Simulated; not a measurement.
**Geometry relaxation of C₂H₃GaN**

- system: C₂H₃GaN, multiplicity 2
- method: r2SCAN/def2-SVP, UKS

Figures and captions count atoms from 1; the log counts them from 0 in places.

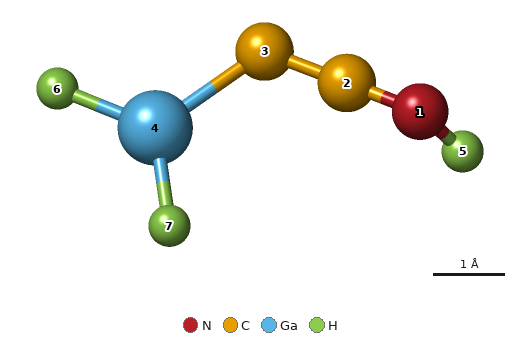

**Figure 1.** The input geometry (ball-and-stick view, seen at a tilt; atoms are numbered from 1 in the order of the input). Sticks mark near contacts.

**Input file**
```yaml
crystal:
  periodic: [false, false, false]
  atoms:
    - {symbol: "N", position_ang: [0.336900, 2.061700, -0.854600]}
    - {symbol: C, position_ang: [0.365600, 1.114900, -0.096000]}
    - {symbol: C, position_ang: [0.472300, 0.025700, 0.622800]}
    - {symbol: Ga, position_ang: [-0.381300, -1.593600, 0.007200]}
    - {symbol: H, position_ang: [-0.411400, 2.740600, -0.770200]}
    - {symbol: H, position_ang: [-0.231900, -2.886400, 0.876300]}
    - {symbol: H, position_ang: [-1.190600, -1.536800, -1.330700]}
basis:
  gaussian:
    orbitals: def2-SVP
magnetization:
  spin_polarized: true
  initial_magnetization: 1
hamiltonian:
  xc: r2scan
relax: {}
```

Run as:
```bash
dft run in.yaml --threads 1 --pin off --max-ram 3480MiB --events-out events.jsonl --progress --plain --runs-dir runs
```

**The program's output**
```
The last accepted step is kept in runs//last_step.txt (removed where the run ends without a failure and the disk answers)
Functional definition: r2SCAN
  name "r2SCAN"
  parameter k0 = 0.174
  parameter k1 = 0.065
  parameter a1 = 4.9479
  exchange = r2scan_x(k0 = k0, k1 = k1, a1 = a1)
  correlation = r2scan_c
1017 factors; their error is unknown
mean field evaluation 1: about -55967.7248 eV, gradient 4.0e1 eV
mean field evaluation 2: about -55925.2838 eV, gradient 8.4e1 eV
mean field evaluation 4: about -55973.5492 eV, gradient 2.0e1 eV
mean field evaluation 8: about -55975.6017 eV, gradient 2.7e-1 eV
mean field evaluation 16: about -55975.5569 eV, gradient 3.8e-3 eV
mean field evaluation 32: about -55975.5465 eV, gradient 1.1e0 eV
mean field -55975.55694372 eV, -2057.0637760865 hartree, gradient 5.3e-5 eV, S^2 0.770636; 3 other end points of the search recorded, 0 dependent functions left out
the calculation of the forces begins
reference -55975.55695660 eV, -2057.0637765597 hartree; 27, 26 occupied and 62, 63 virtual orbitals, 1017 factors
relax step   1: F+E_penalty+E_count = -55975.55694372 eV  Δ(F+E_penalty+E_count) = +0.000e0 eV  max|allowed force component| = 1.799e0 eV/Å  Δτ_max = 0.0000 Å  (82 SCF iters, accepted)
these checks for a lower state are left out or cut short: starts, cluster_reference, orbital_swaps, neighbouring_geometries, increment
1017 factors; their error is unknown
mean field -55975.73312253 eV, -2057.0702505383 hartree, gradient 2.1e-5 eV, S^2 0.772574; 0 other end points of the search recorded, 0 dependent functions left out
[... from here on the field's lines of each further geometry are left out, up to the last ...]
relax step   2: F+E_penalty+E_count = -55975.73312253 eV  Δ(F+E_penalty+E_count) = -1.762e-1 eV  max|allowed force component| = 9.905e-1 eV/Å  Δτ_max = 0.1167 Å  (45 SCF iters, accepted)
relax step   3: F+E_penalty+E_count = -55975.82809446 eV  Δ(F+E_penalty+E_count) = -9.497e-2 eV  max|allowed force component| = 5.828e-1 eV/Å  Δτ_max = 0.1949 Å  (47 SCF iters, accepted)
relax step   4: F+E_penalty+E_count = -55975.91120784 eV  Δ(F+E_penalty+E_count) = -8.311e-2 eV  max|allowed force component| = 7.001e-1 eV/Å  Δτ_max = 0.1997 Å  (46 SCF iters, accepted)
relax step   5: F+E_penalty+E_count = -55975.96989367 eV  Δ(F+E_penalty+E_count) = -5.869e-2 eV  max|allowed force component| = 4.307e-1 eV/Å  Δτ_max = 0.1973 Å  (46 SCF iters, accepted)
relax step   6: F+E_penalty+E_count = -55975.95437645 eV  Δ(F+E_penalty+E_count) = +1.552e-2 eV  max|allowed force component| = 1.015e0 eV/Å  Δτ_max = 0.1966 Å  (45 SCF iters, rejected (line search))
relax step   7: F+E_penalty+E_count = -55976.00444343 eV  Δ(F+E_penalty+E_count) = -3.455e-2 eV  max|allowed force component| = 3.255e-1 eV/Å  Δτ_max = 0.0957 Å  (39 SCF iters, accepted)
relax step   8: F+E_penalty+E_count = -55976.02453300 eV  Δ(F+E_penalty+E_count) = -2.009e-2 eV  max|allowed force component| = 2.174e-1 eV/Å  Δτ_max = 0.1000 Å  (39 SCF iters, accepted)
relax step   9: F+E_penalty+E_count = -55976.05026737 eV  Δ(F+E_penalty+E_count) = -2.573e-2 eV  max|allowed force component| = 1.887e-1 eV/Å  Δτ_max = 0.1496 Å  (44 SCF iters, accepted)
relax step  10: F+E_penalty+E_count = -55976.05363546 eV  Δ(F+E_penalty+E_count) = -3.368e-3 eV  max|allowed force component| = 1.539e-1 eV/Å  Δτ_max = 0.0355 Å  (40 SCF iters, accepted)
relax step  11: F+E_penalty+E_count = -55976.04990235 eV  Δ(F+E_penalty+E_count) = +3.733e-3 eV  max|allowed force component| = 1.386e-1 eV/Å  Δτ_max = 0.2000 Å  (44 SCF iters, rejected (line search))
relax step  12: F+E_penalty+E_count = -55976.05969222 eV  Δ(F+E_penalty+E_count) = -6.057e-3 eV  max|allowed force component| = 1.305e-1 eV/Å  Δτ_max = 0.1000 Å  (47 SCF iters, accepted)
relax step  13: F+E_penalty+E_count = -55976.03548865 eV  Δ(F+E_penalty+E_count) = +2.420e-2 eV  max|allowed force component| = 1.310e0 eV/Å  Δτ_max = 0.1000 Å  (46 SCF iters, rejected (line search))
relax step  14: F+E_penalty+E_count = -55976.06051153 eV  Δ(F+E_penalty+E_count) = -8.193e-4 eV  max|allowed force component| = 3.326e-2 eV/Å  Δτ_max = 0.0500 Å  (40 SCF iters, accepted)
relax step  15: F+E_penalty+E_count = -55976.05946954 eV  Δ(F+E_penalty+E_count) = +1.042e-3 eV  max|allowed force component| = 3.924e-2 eV/Å  Δτ_max = 0.0500 Å  (38 SCF iters, rejected (line search))
relax step  16: F+E_penalty+E_count = -55976.06079999 eV  Δ(F+E_penalty+E_count) = -2.885e-4 eV  max|allowed force component| = 1.594e-2 eV/Å  Δτ_max = 0.0174 Å  (39 SCF iters, accepted)
relax step  17: F+E_penalty+E_count = -55976.06078316 eV  Δ(F+E_penalty+E_count) = +1.683e-5 eV  max|allowed force component| = 1.264e-2 eV/Å  Δτ_max = 0.0078 Å  (42 SCF iters, rejected (line search))
the calculation of the forces begins
reference -55976.06082052 eV, -2057.0822932174 hartree; 27, 26 occupied and 62, 63 virtual orbitals, 1017 factors
relax step  18: F+E_penalty+E_count = -55976.06080730 eV  Δ(F+E_penalty+E_count) = -7.316e-6 eV  max|allowed force component| = 7.330e-3 eV/Å  Δτ_max = 0.0025 Å  (44 SCF iters, accepted)
```

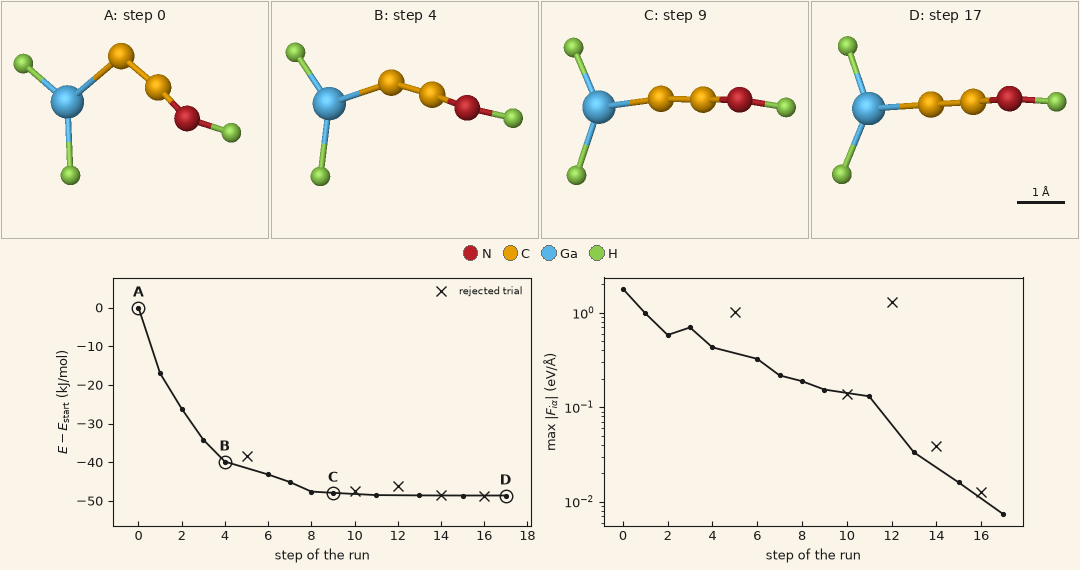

**Figure 2.** Frames of the relaxation (ball-and-stick view, seen at a tilt) above the curves, on which the letters mark them (the first geometry is step 0 here and step 1 in the log).

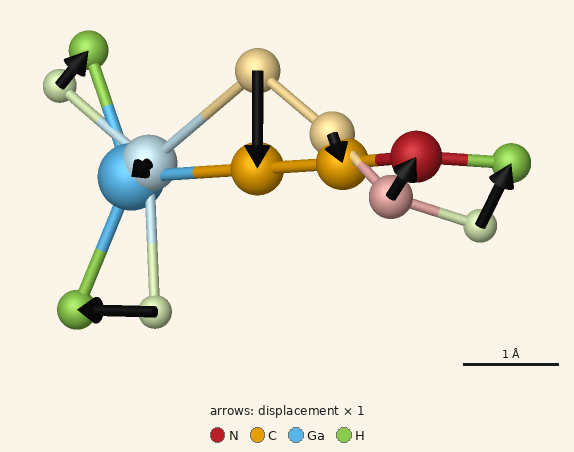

**Figure 3.** Start (faint) and end (solid) with the displacements as black arrows, at true length (ball-and-stick view, seen at a tilt). The two geometries are laid on each other by the best rigid fit. The energy falls by 48.6 kJ/mol in 17 geometry steps. Largest force component: 1.8 eV/Å at the start, 0.0073 eV/Å at the end. The line search rejected the trial steps at points 5, 10, 12, 14, 16 (counted from 0) and went back. The atom that moves furthest after the best rigid fit is C3 (1.03 Å). Largest moves by element: C 1.03 Å, H 0.98 Å, N 0.56 Å, Ga 0.28 Å. Among the contacts that change: C3–Ga4 1.931 → 1.884 Å, N1–C2 1.214 → 1.251 Å, C2–C3 1.309 → 1.280 Å, N1–H5 1.014 → 1.024 Å. Among the angles that change: C2–C3–Ga4 119.1° → 179.7°, C2–N1–H5 119.2° → 116.5°. (Atoms are counted from 1 in the order of the input.)

```
1017 factors; their error is unknown
mean field -55976.06080730 eV, -2057.0822927317 hartree, gradient 1.7e-5 eV, S^2 0.770707; 1 other end points of the search recorded, 0 dependent functions left out
the calculation of the forces begins
reference -55976.06082052 eV, -2057.0822932174 hartree; 27, 26 occupied and 62, 63 virtual orbitals, 1017 factors
Total energy: -55976.06082052 eV, -2057.0822932174 hartree
Atom 0 at     0.607917     2.420238    -0.539068 Å, force     0.002031    -0.007330     0.000169 eV/Å
Atom 1 at     0.213702     1.245208    -0.370641 Å, force    -0.000244    -0.001892    -0.000374 eV/Å
Atom 2 at    -0.070139     0.002218    -0.255074 Å, force    -0.000651    -0.002174    -0.000635 eV/Å
Atom 3 at    -0.480923    -1.829593    -0.091972 Å, force    -0.000096    -0.001090     0.000173 eV/Å
Atom 4 at    -0.025843     3.163254    -0.232570 Å, force    -0.002641     0.007079     0.001054 eV/Å
Atom 5 at    -0.062196    -2.557342     1.218269 Å, force    -0.001698     0.002967    -0.005960 eV/Å
Atom 6 at    -1.222917    -2.517883    -1.274144 Å, force     0.003300     0.002440     0.005574 eV/Å
Dipole moment:    -0.246520     0.132217     0.116946 e Å
```

**Trajectory as extended XYZ (Å, eV, eV/Å), 15 of the 18 frames kept, from step=1 to step=18**
```
7
Properties=species:S:1:pos:R:3:forces:R:3 step=1 energy=-55975.55694
N     0.3369    2.0617   -0.8546    0.2780   1.4891  -1.3234
C     0.3656    1.1149   -0.0960    0.3443  -1.6314   1.7992
C     0.4723    0.0257    0.6228   -0.7414  -0.0712  -1.1687
Ga   -0.3813   -1.5936    0.0072    0.3656  -0.2455   0.7022
H    -0.4114    2.7406   -0.7702   -0.2688   0.2734   0.0355
H    -0.2319   -2.8864    0.8763   -0.0529   0.0252  -0.1047
H    -1.1906   -1.5368   -1.3307    0.0753   0.1604   0.0598
7
Properties=species:S:1:pos:R:3:forces:R:3 step=2 energy=-55975.73312
N     0.3853    2.1645   -0.8279    0.2152   0.1325  -0.1164
C     0.3575    1.1482   -0.1200   -0.0344  -0.7018   0.6812
C     0.4062    0.0113    0.5292   -0.4047   0.3765  -0.9905
Ga   -0.3770   -1.6783    0.0472    0.2535   0.1039   0.3868
H    -0.4029    2.8137   -0.7845   -0.0261   0.0134   0.1047
H    -0.2337   -2.9769    0.8993    0.0007   0.1141  -0.0377
H    -1.1758   -1.5565   -1.2884   -0.0042  -0.0385  -0.0281
7
Properties=species:S:1:pos:R:3:forces:R:3 step=3 energy=-55975.82809
N     0.4198    2.2475   -0.8195   -0.1674  -0.3556   0.4369
C     0.3090    1.1717   -0.1812   -0.0048   0.0083   0.0576
C     0.2940    0.0012    0.3882   -0.1655   0.4504  -0.5828
Ga   -0.3771   -1.7604    0.0707    0.0795   0.3337   0.0373
H    -0.3156    2.9623   -0.6934    0.2576  -0.3412   0.0435
H    -0.2101   -3.0130    0.9690    0.0574   0.0900   0.0375
H    -1.1602   -1.6832   -1.2790   -0.0568  -0.1856  -0.0300
7
Properties=species:S:1:pos:R:3:forces:R:3 step=5 energy=-55975.96989
N     0.5130    2.3612   -0.7022   -0.0759  -0.4307   0.2780
C     0.2865    1.2174   -0.2327    0.0146   0.2535  -0.1321
C     0.1503   -0.0015    0.1577    0.0122   0.2909  -0.2957
Ga   -0.4013   -1.7988   -0.0175   -0.2067  -0.1186   0.1328
H    -0.2081    3.0722   -0.5367    0.0657  -0.0647   0.0313
H    -0.1389   -2.8548    1.1044    0.0432   0.1038  -0.1307
H    -1.2419   -2.0695   -1.3183    0.1471  -0.0341   0.1164
7
Properties=species:S:1:pos:R:3:forces:R:3 step=6 energy=-55975.95438 accepted=F
N     0.5629    2.4140   -0.6574   -0.1736  -1.0153   0.3390
C     0.2612    1.2426   -0.2847   -0.0344   0.1547  -0.0569
C     0.0541    0.0024    0.0196   -0.0286   0.8018  -0.2666
Ga   -0.5330   -1.7997    0.0209    0.5067  -0.4015  -0.3453
H    -0.1251    3.1419   -0.4389    0.0248  -0.0400   0.0254
H    -0.0463   -2.8127    1.1394   -0.3086   0.3573  -0.1882
H    -1.2144   -2.2624   -1.3441    0.0137   0.1429   0.4925
7
Properties=species:S:1:pos:R:3:forces:R:3 step=7 energy=-55976.00444
N     0.5398    2.3856   -0.6667   -0.0485  -0.3255   0.1657
C     0.2712    1.2282   -0.2610    0.0469   0.2421  -0.0945
C     0.1031    0.0015    0.0745   -0.0285   0.0675  -0.1525
Ga   -0.4299   -1.8079   -0.0153   -0.0725  -0.0722   0.0181
H    -0.1736    3.0985   -0.4887    0.0201   0.0174   0.0293
H    -0.1146   -2.8229    1.1263    0.0061   0.1030  -0.0691
H    -1.2364   -2.1568   -1.3143    0.0764  -0.0323   0.1030
7
Properties=species:S:1:pos:R:3:forces:R:3 step=8 energy=-55976.02453
N     0.5479    2.3944   -0.6504   -0.0470  -0.2174   0.1318
C     0.2567    1.2257   -0.2993    0.0557   0.1856  -0.0527
C     0.0660   -0.0092   -0.0159   -0.0420   0.0163  -0.1147
Ga   -0.4488   -1.8275   -0.0343    0.0070   0.0350   0.0480
H    -0.1343    3.1158   -0.3985    0.0200   0.0211  -0.0028
H    -0.0962   -2.7419    1.1809   -0.0423   0.0458  -0.1321
H    -1.2317   -2.2312   -1.3278    0.0486  -0.0864   0.1225
7
Properties=species:S:1:pos:R:3:forces:R:3 step=9 energy=-55976.05027
N     0.5941    2.4214   -0.5630   -0.0456  -0.1887   0.0267
C     0.2471    1.2409   -0.3222    0.0248   0.1010  -0.0210
C     0.0071   -0.0031   -0.1344   -0.0176   0.0110  -0.0465
Ga   -0.4665   -1.8299   -0.0608    0.0159   0.0345  -0.0011
H    -0.1037    3.1422   -0.3592    0.0141   0.0319   0.0328
H    -0.0746   -2.6679    1.1928   -0.0250   0.0364  -0.0474
H    -1.2439   -2.3774   -1.2983    0.0334  -0.0261   0.0564
7
Properties=species:S:1:pos:R:3:forces:R:3 step=11 energy=-55976.04990 accepted=F
N     0.5556    2.4174   -0.6260    0.0427   0.0367   0.1383
C     0.2011    1.2430   -0.3825    0.0029  -0.0153  -0.0841
C    -0.0594   -0.0012   -0.2336    0.0152   0.1327   0.0023
Ga   -0.4726   -1.8247   -0.0799   -0.0360  -0.1386   0.0072
H     0.0152    3.1566   -0.1668   -0.0244   0.0087  -0.0715
H    -0.0907   -2.5695    1.2298    0.0298  -0.0087   0.0046
H    -1.1895   -2.4955   -1.2862   -0.0302  -0.0156   0.0032
7
Properties=species:S:1:pos:R:3:forces:R:3 step=12 energy=-55976.05969
N     0.6126    2.4136   -0.5456   -0.0771  -0.0181   0.0299
C     0.2055    1.2452   -0.3525    0.0889   0.1305  -0.0369
C    -0.0814    0.0070   -0.2155   -0.0334  -0.1037   0.0015
Ga   -0.4790   -1.8303   -0.0845   -0.0047   0.0132  -0.0037
H    -0.0265    3.1656   -0.2700    0.0291  -0.0058  -0.0024
H    -0.0532   -2.5845    1.2066   -0.0022  -0.0046   0.0088
H    -1.2184   -2.4906   -1.2837   -0.0007  -0.0116   0.0027
7
Properties=species:S:1:pos:R:3:forces:R:3 step=13 energy=-55976.03549 accepted=F
N     0.5739    2.4382   -0.5705    0.2694  -0.0081  -0.0840
C     0.2359    1.2531   -0.4025   -0.6056  -1.3103   0.2724
C    -0.0564   -0.0104   -0.2738    0.3853   1.2601  -0.1794
Ga   -0.4843   -1.8389   -0.0900    0.0445   0.0556  -0.0151
H    -0.0094    3.1758   -0.1720   -0.0840  -0.0208   0.0045
H    -0.0846   -2.5516    1.2348    0.0053   0.0084  -0.0099
H    -1.2156   -2.5401   -1.2712   -0.0149   0.0151   0.0114
7
Properties=species:S:1:pos:R:3:forces:R:3 step=14 energy=-55976.06051
N     0.5989    2.4227   -0.5484    0.0187  -0.0102   0.0069
C     0.2199    1.2436   -0.3733   -0.0056   0.0333  -0.0015
C    -0.0512   -0.0016   -0.2544   -0.0154  -0.0262  -0.0011
Ga   -0.4788   -1.8299   -0.0901    0.0038   0.0130  -0.0022
H    -0.0325    3.1610   -0.2259   -0.0064  -0.0051  -0.0046
H    -0.0714   -2.5605    1.2212    0.0043  -0.0030  -0.0006
H    -1.2253   -2.5092   -1.2742    0.0005  -0.0018   0.0030
7
Properties=species:S:1:pos:R:3:forces:R:3 step=16 energy=-55976.06080
N     0.6078    2.4201   -0.5391   -0.0022   0.0082   0.0015
C     0.2147    1.2448   -0.3706   -0.0028  -0.0159   0.0018
C    -0.0683    0.0016   -0.2546    0.0014   0.0079  -0.0015
Ga   -0.4806   -1.8295   -0.0916   -0.0009  -0.0004  -0.0005
H    -0.0278    3.1621   -0.2333    0.0040   0.0039  -0.0016
H    -0.0628   -2.5576    1.2181    0.0002  -0.0010  -0.0003
H    -1.2233   -2.5155   -1.2740    0.0003  -0.0026   0.0006
7
Properties=species:S:1:pos:R:3:forces:R:3 step=17 energy=-55976.06078 accepted=F
N     0.6089    2.4204   -0.5382   -0.0070  -0.0075   0.0039
C     0.2127    1.2458   -0.3710    0.0027   0.0126  -0.0013
C    -0.0727    0.0031   -0.2565   -0.0038  -0.0037  -0.0004
Ga   -0.4828   -1.8285   -0.0922    0.0090  -0.0082  -0.0029
H    -0.0236    3.1647   -0.2313    0.0038  -0.0039  -0.0023
H    -0.0616   -2.5566    1.2165   -0.0010   0.0038   0.0049
H    -1.2213   -2.5228   -1.2724   -0.0038   0.0068  -0.0019
7
Properties=species:S:1:pos:R:3:forces:R:3 step=18 energy=-55976.06081
N     0.6079    2.4202   -0.5391    0.0020  -0.0073   0.0002
C     0.2137    1.2452   -0.3706   -0.0002  -0.0019  -0.0004
C    -0.0701    0.0022   -0.2551   -0.0007  -0.0022  -0.0006
Ga   -0.4809   -1.8296   -0.0920   -0.0001  -0.0011   0.0002
H    -0.0258    3.1633   -0.2326   -0.0026   0.0071   0.0011
H    -0.0622   -2.5573    1.2183   -0.0017   0.0030  -0.0060
H    -1.2229   -2.5179   -1.2741    0.0033   0.0024   0.0056
```

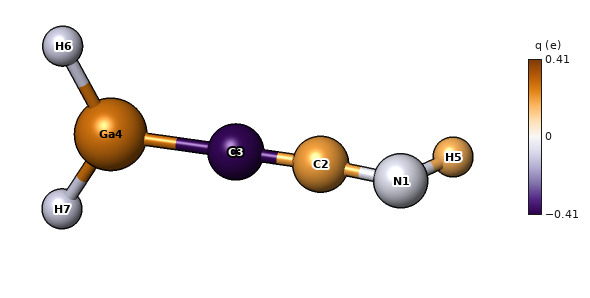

**Figure 4.** Mulliken charges, as the colour of each atom (ball-and-stick view, seen at a tilt; atoms are numbered from 1 in the order of the input). By element: N −0.06, C −0.39 to +0.20, Ga +0.28 and H −0.10 to +0.17 e.

**Summary**

| quantity | value |
| --- | --- |
| outcome | converged |
| total energy | −2057.082293 hartree |
| basis functions | 89 |
| largest force | 0.008 eV/Å |
| ⟨S²⟩ | 0.771 |
| SCF solution under orbital rotations | stable |
| dipole moment | 1.46 D |
| hardware | 1 thread of Arm Neoverse V1, 24 GiB of memory available, shared host |
| wall time | 2.9 min |
| peak memory | 0.23 GiB |
